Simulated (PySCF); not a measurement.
## Electronic structure of C3H6GeO3 (SMILES CC(=O)O[C](=O)[GeH3]) in real space

```xyz
13

C    -2.3239    0.1231    0.6685
C    -1.4298   -0.3103   -0.4552
O    -1.7630   -0.7942   -1.4877
O    -0.1140   -0.0444   -0.1093
C     0.9653   -0.3702   -0.8832
O     0.9327   -0.9413   -1.9235
Ge    2.5445    0.2820    0.1227
H    -2.2618    1.2040    0.7777
H    -1.9889   -0.3283    1.5991
H    -3.3476   -0.1672    0.4536
H     2.6958   -0.5293    1.3668
H     3.7869    0.1843   -0.6930
H     2.2995    1.6923    0.5457
```

Geometry: GFN2-xTB.

Theory: CAM-B3LYP/def2-SVPD, SCF density, gas phase (PySCF).

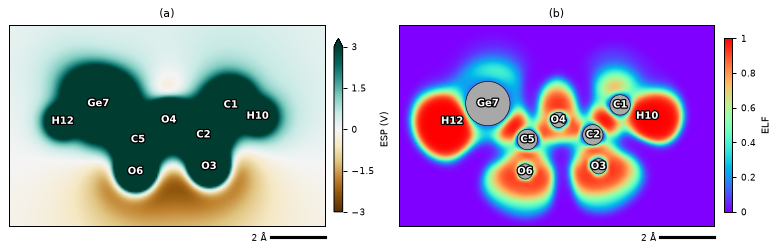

Figure 1. (a) electrostatic potential; (b) ELF on the plane of atoms C1, C2 and O4. Grey discs cover the atomic cores in the ELF map.

Question: Read the bonding off the picture.

Answer: Atoms in the plane: C, O, Ge and H. C–O (1.19 Å): the ELF peaks at about 0.85 between the atoms: a short, multiple covalent bond. C–C (1.50 Å): the ELF peaks at about 0.95 between the atoms (a shared electron pair). C–Ge (1.98 Å): the ELF peaks at about 0.95 in the valence shell of C, 0.7 Å from its nucleus, and is about 0.75 at the midpoint. C–H (1.09 Å): the ELF climbs to about 1 towards the hydrogen, as it does in any bond to H (an ordinary covalent bond to hydrogen). C–O (1.37 Å): the ELF peaks at about 0.90 between the atoms; a shared but strongly polarised pair. The ELF also peaks beside O6, O3 and O4, away from the bonds: lone-pair regions. In this plane, outside the dense part of the molecule, the potential is most negative (−2.3 V) near O3.

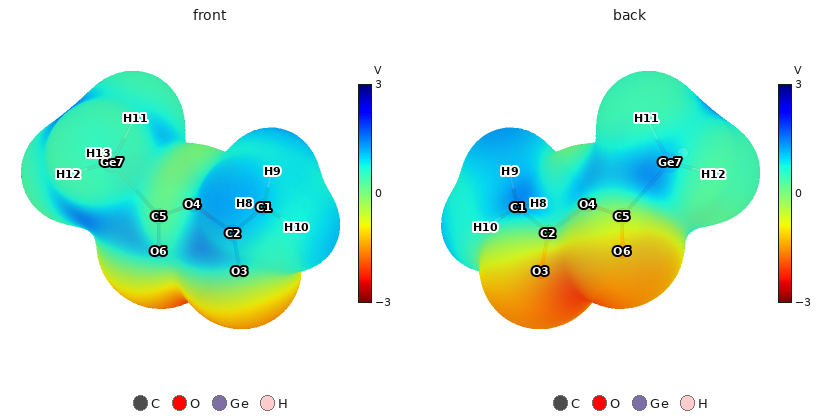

Figure 2. The molecular electrostatic potential painted on the density surface at 0.002 e/bohr³, seen from the front and from behind; red is negative and blue positive.

Question: Which sites attract a positive test charge, and which a negative one?

Answer: A positive charge is drawn to the negative regions and a negative charge to the positive ones. The most negative region (about −2.1 V) lies over O3 and O6, the most positive (about +1.5 V) over C2 and Ge7.

Question: What dipole moment does the calculation give?

Answer: Its dipole moment is 4.27 D.

Timing: the TDDFT CAM-B3LYP/def2-SVPD run behind this (13 atoms in its input) needed 1.8 min (wall time) on one thread of Arm Neoverse N1, with a peak memory of 0.96 GiB. The host was shared with other jobs, which can slow a run.
